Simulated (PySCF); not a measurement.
# Spin–spin coupling calculation of GaBH$_{6}$

GaBH$_{6}$, computed with B3LYP/pcJ-1 Ga:pcSseg-1 indirect spin-spin coupling, non-relativistic, gas phase (PySCF 2.14.0).

The geometry comes from this level: PBE0-D3(BJ)/def2-TZVPD. Figures and captions count atoms from 1; the log counts them from 0 in places.

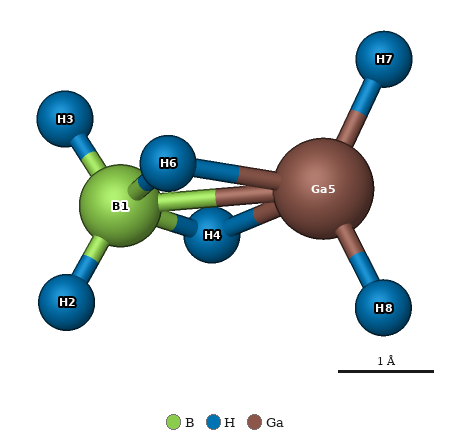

**Figure 1.** The input geometry (ball-and-stick view, seen at a tilt; atoms are numbered from 1 in the order of the input). Sticks mark near contacts. Bond lengths as drawn: B–Ga 2.19 Å, B–H 1.20 to 1.29 Å and Ga–H 1.55 to 1.78 Å.

### Input file
```
{"job": {"kind": "j", "xc": "B3LYP", "basis": "pcJ-1"}, "charge": 0, "multiplicity": 1, "parts": [{"atoms": "0-3", "charge": 0, "multiplicity": 1}, {"atoms": "4-7", "charge": 0, "multiplicity": 1}]}
B     -0.752610    -0.137772     1.250246
H     -1.794139    -0.644473     0.954829
H     -0.702544     1.005143     1.596820
H      0.019405    -0.244072     0.223739
Ga     1.078865    -1.331475     1.150897
H     -0.260186    -0.835584     2.212796
H      2.375895    -0.580128     1.557988
H      0.871524    -2.802171     0.696841
```

The first line tells a small driver script what to run in PySCF; the rest is the geometry in Å.

Hardware: 1 CPU thread, shared host.

Command:
```bash
OMP_NUM_THREADS=1 python <driver script> task.json out
```

### Output
```
coarse grid: 27432 points
cycle   1  E = -1953.0428234026  dE = -6.293e-01  |g| = 1.084e+00  |ddm| = 2.211e+00
cycle   2  E = -1952.9672785842  dE =  7.554e-02  |g| = 1.327e+00  |ddm| = 1.201e+00
cycle   3  E = -1953.1489728613  dE = -1.817e-01  |g| = 6.705e-02  |ddm| = 7.542e-01
cycle   4  E = -1953.1493765285  dE = -4.037e-04  |g| = 1.473e-02  |ddm| = 4.260e-02
cycle   5  E = -1953.1494380993  dE = -6.157e-05  |g| = 3.490e-03  |ddm| = 1.453e-02
cycle   6  E = -1953.1494423908  dE = -4.291e-06  |g| = 4.034e-04  |ddm| = 3.718e-03
final grid: 56736 points
cycle   7  E = -1953.1494628914  dE = -3.914e-08  |g| = 3.620e-04  |ddm| = 1.342e-03
cycle   8  E = -1953.1494628924  dE = -9.882e-10  |g| = 3.893e-04  |ddm| = 7.045e-04
cycle   9  E = -1953.1494629352  dE = -4.282e-08  |g| = 3.708e-05  |ddm| = 3.207e-04
cycle  10  E = -1953.1494629355  dE = -2.237e-10  |g| = 7.756e-06  |ddm| = 3.160e-05
converged SCF energy = -1953.1494629355

Indirect spin-spin couplings (Hz)
  i      j    bonds     total        FC       PSO       DSO        SD
  0 B    1 H    1    139.341   138.700    -0.384     0.709     0.317
  0 B    2 H    1    139.303   138.665    -0.384     0.706     0.317
  0 B    3 H    1     60.795    58.779     0.419     1.510     0.087
  0 B    5 H    2     61.105    59.098     0.410     1.511     0.087
  0 B    6 H    2      4.664     5.470     0.049    -0.827    -0.028
  0 B    7 H    2      4.611     5.411     0.046    -0.818    -0.028
  1 H    2 H    2     -4.746    -5.224     2.198    -1.759     0.039
  1 H    3 H    2    -11.429   -12.820     0.998     0.402    -0.009
  1 H    5 H    3    -11.523   -12.916     0.996     0.404    -0.007
  1 H    6 H    3     14.150    15.908     1.142    -2.900     0.000
  1 H    7 H    3     -1.095    -0.766     0.183    -0.513     0.001
  2 H    3 H    2    -11.836   -13.228     0.980     0.419    -0.006
  2 H    5 H    3    -11.797   -13.188     0.986     0.411    -0.006
  2 H    6 H    3     -1.228    -0.876     0.202    -0.553    -0.000
  2 H    7 H    3     14.470    16.200     1.141    -2.871     0.000
  3 H    5 H    3     22.700    20.776     1.466     0.195     0.263
  3 H    6 H    3      4.767     7.185     0.548    -2.956    -0.009
  3 H    7 H    3      4.807     7.278     0.570    -3.031    -0.009
  5 H    6 H    2      4.523     6.933     0.543    -2.944    -0.009
  5 H    7 H    2      4.677     7.093     0.547    -2.953    -0.010
  6 H    7 H    2     61.950    67.409     1.709    -7.209     0.041

== part 1 alone, relaxed ==
coarse grid: 2952 points
cycle   1  E = -26.6062840794  dE = -2.445e-01  |g| = 1.004e-01  |ddm| = 1.277e+00
cycle   2  E = -26.6090938385  dE = -2.810e-03  |g| = 3.923e-02  |ddm| = 1.534e-01
cycle   3  E = -26.6096218902  dE = -5.281e-04  |g| = 1.329e-02  |ddm| = 4.857e-02
cycle   4  E = -26.6096795292  dE = -5.764e-05  |g| = 5.128e-04  |ddm| = 1.179e-02
cycle   5  E = -26.6096796048  dE = -7.560e-08  |g| = 9.275e-06  |ddm| = 5.482e-04
final grid: 27328 points
cycle   6  E = -26.6164133293  dE = -1.767e-05  |g| = 1.313e-03  |ddm| = 4.885e-03
cycle   7  E = -26.6164135498  dE = -2.205e-07  |g| = 6.027e-04  |ddm| = 1.394e-03
cycle   8  E = -26.6164136663  dE = -1.165e-07  |g| = 1.551e-04  |ddm| = 6.587e-04
cycle   9  E = -26.6164136738  dE = -7.553e-09  |g| = 2.470e-06  |ddm| = 1.337e-04
cycle  10  E = -26.6164136738  dE = -2.501e-12  |g| = 4.505e-07  |ddm| = 4.021e-06
converged SCF energy = -26.6164136738

Indirect spin-spin couplings (Hz)
  i      j    bonds     total        FC       PSO       DSO        SD
  0 B    1 H    1    139.142   140.291    -1.691    -0.059     0.601
  0 B    2 H    1    139.143   140.292    -1.691    -0.059     0.601
  0 B    3 H    1    139.145   140.294    -1.691    -0.059     0.601
  1 H    2 H    2      2.859     3.066     2.188    -2.566     0.171
  1 H    3 H    2      2.859     3.066     2.189    -2.566     0.171
  2 H    3 H    2      2.863     3.070     2.189    -2.566     0.171

== part 2 alone, relaxed ==
coarse grid: 14832 points
cycle   1  E = -1926.4120967605  dE = -6.907e-01  |g| = 1.007e+00  |ddm| = 1.678e+00
cycle   2  E = -1926.3673315516  dE =  4.477e-02  |g| = 1.187e+00  |ddm| = 8.910e-01
cycle   3  E = -1926.4817330098  dE = -1.144e-01  |g| = 6.179e-02  |ddm| = 5.549e-01
cycle   4  E = -1926.4820602757  dE = -3.273e-04  |g| = 2.381e-03  |ddm| = 2.621e-02
cycle   5  E = -1926.4820621728  dE = -1.897e-06  |g| = 6.905e-04  |ddm| = 3.815e-03
final grid: 29408 points
cycle   6  E = -1926.4820597805  dE =  1.207e-08  |g| = 1.075e-03  |ddm| = 1.440e-03
cycle   7  E = -1926.4820596764  dE =  1.040e-07  |g| = 1.621e-03  |ddm| = 1.342e-03
cycle   8  E = -1926.4820598969  dE = -2.204e-07  |g| = 4.786e-05  |ddm| = 6.752e-04
cycle   9  E = -1926.4820598974  dE = -5.593e-10  |g| = 6.081e-07  |ddm| = 6.270e-05
converged SCF energy = -1926.4820598974

Indirect spin-spin couplings (Hz)
  i      j    bonds     total        FC       PSO       DSO        SD
  1 H    2 H    2     42.993    47.266     1.394    -5.706     0.039
  1 H    3 H    2     42.982    47.254     1.393    -5.705     0.039
  2 H    3 H    2     42.987    47.258     1.393    -5.704     0.039
```

### Results in brief

- outcome: converged
- total energy: −1953.149463 hartree
- HOMO: −8.81 eV
- LUMO: −1.69 eV
- dipole moment: 1.64 D
- wall time: 21 s
- peak memory: 0.71 GiB

### Remarks

Spin–orbit coupling is left out, which matters for the heavy atoms.

Hardware used: one thread of Arm Neoverse N1. The machine was shared with other jobs.
